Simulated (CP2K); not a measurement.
# GeClF (SMILES [F][Ge][Cl]): GFN2-xTB

What is the vertical ionisation energy of GeClF at GFN2-xTB? 

The calculation is run with CP2K 2026.2.

2 further runs of the same task are left out: 2 set aside as unsound or not needed. Runs told in other sessions of the task aren't counted.

### Step 1. The structure to begin with

The species is GeClF (3 atoms), meant as a singlet with charge 0. As SMILES, `[F][Ge][Cl]`. Geometry: relaxed at PBE0-D4/def2-TZVP.

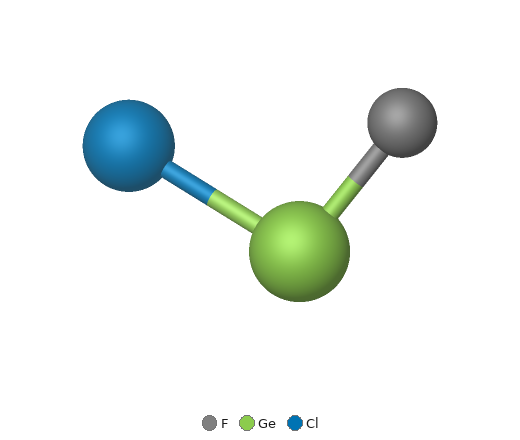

The structure, seen from a chosen angle (fluorine grey, germanium green, chlorine blue).

### Step 2. A single-point energy at GFN2-xTB

The input, gas.inp:

```
&FORCE_EVAL
   METHOD Quickstep
   &DFT
      &QS
         METHOD XTB
         EPS_DEFAULT 1.0E-10
         &XTB
            GFN_TYPE TBLITE
            &TBLITE
               METHOD GFN2
            &END TBLITE
            CHECK_ATOMIC_CHARGES F
         &END XTB
      &END QS
      &POISSON
         PERIODIC NONE
         POISSON_SOLVER ANALYTIC
      &END POISSON
      &SCF
         SCF_GUESS ATOMIC
         EPS_SCF 1.0E-06
         MAX_SCF 150
         ADDED_MOS 4
         &DIAGONALIZATION
            ALGORITHM STANDARD
         &END DIAGONALIZATION
         &MIXING
            METHOD DIRECT_P_MIXING
            ALPHA 0.4
         &END MIXING
         &SMEAR ON
            METHOD FERMI_DIRAC
            ELECTRONIC_TEMPERATURE [K] 300
         &END SMEAR
      &END SCF
      &PRINT
         &MOMENTS
            PERIODIC F
            REFERENCE COM
            MAX_MOMENT 1
         &END MOMENTS
         &MO ON
            ENERGIES T
            OCCUPATION_NUMBERS T
            NDIGITS 6
            &EACH
               QS_SCF 0
            &END EACH
            ADD_LAST NUMERIC
         &END MO
         &HIRSHFELD OFF
         &END HIRSHFELD
      &END PRINT
   &END DFT
   &SUBSYS
      &CELL
         ABC 13.4 14.9 12.6
         PERIODIC NONE
      &END CELL
      &COORD
         UNIT bohr
         F      0.2086258     2.6809545     0.3896615
         Ge    -1.4414831     0.0672743    -0.7753546
         Cl     1.2124483    -2.8706830     0.3609377
      &END COORD
      &TOPOLOGY
         &CENTER_COORDINATES
         &END CENTER_COORDINATES
      &END TOPOLOGY
   &END SUBSYS
&END FORCE_EVAL
&GLOBAL
   PROJECT_NAME gas
   RUN_TYPE ENERGY
   PRINT_LEVEL MEDIUM
&END GLOBAL
```

Run with:

```
$ OMP_NUM_THREADS=1 cp2k.psmp -i gas.inp > gas.out 2>&1
```

The log of the run:

```text
CP2K| version string:                                       CP2K version 2026.2
[...]
 GLOBAL| Method name                                                        CP2K
[...]
 GLOBAL| Run type                                                         ENERGY
[...]
                             - Atoms:                                          3
[...]
                             - Spherical basis functions:                     22
[...]
 Number of electrons:                                                         18
[...]
  *** SCF run converged in    18 steps ***
[...]
  Fermi energy:                                                -0.31502582952471
[...]
 TB_DIPOLE| Moment [Debye]         -2.38362234      -0.49890308      -1.34454964
 TB_DIPOLE| Derivative [a.u.]       0.00000000       0.00000000       0.00000000
[...]
 ENERGY| Total FORCE_EVAL ( QS ) energy [hartree]            -11.352333143179163
[...]
```

Run time: 0.85 s. Hardware: 1 thread of Intel Xeon 6975P-C (Granite Rapids), shared host; peak memory 0.19 GiB.

### Step 3. The doublet cation at the same level

The input, mol.inp:

```
&FORCE_EVAL
   METHOD Quickstep
   &DFT
      CHARGE 1
      MULTIPLICITY 2
      UKS T
      &QS
         METHOD XTB
         EPS_DEFAULT 1.0E-10
         &XTB
            GFN_TYPE TBLITE
            &TBLITE
               METHOD GFN2
            &END TBLITE
            CHECK_ATOMIC_CHARGES F
         &END XTB
      &END QS
      &POISSON
         PERIODIC NONE
         POISSON_SOLVER ANALYTIC
      &END POISSON
      &SCF
         SCF_GUESS ATOMIC
         EPS_SCF 1.0E-06
         MAX_SCF 150
         ADDED_MOS 4
         &DIAGONALIZATION
            ALGORITHM STANDARD
         &END DIAGONALIZATION
         &MIXING
            METHOD DIRECT_P_MIXING
            ALPHA 0.4
         &END MIXING
         &SMEAR ON
            METHOD FERMI_DIRAC
            ELECTRONIC_TEMPERATURE [K] 300
            FIXED_MAGNETIC_MOMENT 1.0
         &END SMEAR
      &END SCF
      &PRINT
         &MOMENTS
            PERIODIC F
            REFERENCE COM
            MAX_MOMENT 1
         &END MOMENTS
         &MO ON
            ENERGIES T
            OCCUPATION_NUMBERS T
            NDIGITS 6
            &EACH
               QS_SCF 0
            &END EACH
            ADD_LAST NUMERIC
         &END MO
         &HIRSHFELD OFF
         &END HIRSHFELD
      &END PRINT
   &END DFT
   &SUBSYS
      &CELL
         ABC 13.4 14.9 12.6
         PERIODIC NONE
      &END CELL
      &COORD
         UNIT bohr
         F      0.2086258     2.6809545     0.3896615
         Ge    -1.4414831     0.0672743    -0.7753546
         Cl     1.2124483    -2.8706830     0.3609377
      &END COORD
      &TOPOLOGY
         &CENTER_COORDINATES
         &END CENTER_COORDINATES
      &END TOPOLOGY
   &END SUBSYS
&END FORCE_EVAL

&GLOBAL
   PROJECT mol
   RUN_TYPE ENERGY
   PRINT_LEVEL MEDIUM
&END GLOBAL
```

Run with:

```
$ OMP_NUM_THREADS=1 cp2k.psmp mol.inp > mol.out
```

The log of the run:

```text
CP2K| version string:                                       CP2K version 2026.2
[...]
 GLOBAL| Method name                                                        CP2K
[...]
 GLOBAL| Run type                                                         ENERGY
[...]
                             - Atoms:                                          3
[...]
                             - Spherical basis functions:                     22
[...]
 Number of electrons:                                                          9
[...]
  *** SCF run converged in    35 steps ***
[...]
  Fermi energy:                                                -0.65189948565558
[...]
 TB_DIPOLE| Moment [Debye]          0.01404140      -2.31162361      -0.23108160
 TB_DIPOLE| Derivative [a.u.]       0.00000000       0.00000000       0.00000000
[...]
 ENERGY| Total FORCE_EVAL ( QS ) energy [hartree]            -10.780126184465587
[...]
```

Run time: 0.89 s. Hardware: 1 thread of Intel Xeon 6975P-C (Granite Rapids), shared host; peak memory 0.19 GiB.

### Step 4. Outcome

At GFN2-xTB:

| quantity | value |
| --- | --- |
| singlet GeClF: total energy | -11.35233 Eh |
| singlet GeClF: dipole moment (from atomic charges alone) | 2.78 D |
| singlet GeClF: HOMO energy | -11.82 eV |
| singlet GeClF: LUMO energy | -7.68 eV |
| singlet GeClF: HOMO–LUMO gap | 4.15 eV |
| singlet GeClF: dispersion energy | -4.03 kJ/mol |
| doublet cation: total energy | -10.78013 Eh |
| doublet cation: HOMO energy (highest over α and β) | -19.61 eV |
| doublet cation: LUMO energy (lowest over α and β) | -19.42 eV |
| doublet cation: dispersion energy | -3.56 kJ/mol |
| vertical ionisation energy (to the doublet cation) | 15.571 eV |

**Reading.** Removing an electron at fixed nuclei costs 15.57 eV (1502 kJ/mol). No empirical shift is applied, and without it xTB methods put this difference several eV too high. The dipole (singlet GeClF) comes from point charges on the atoms alone, without atomic dipoles, so it is partial.
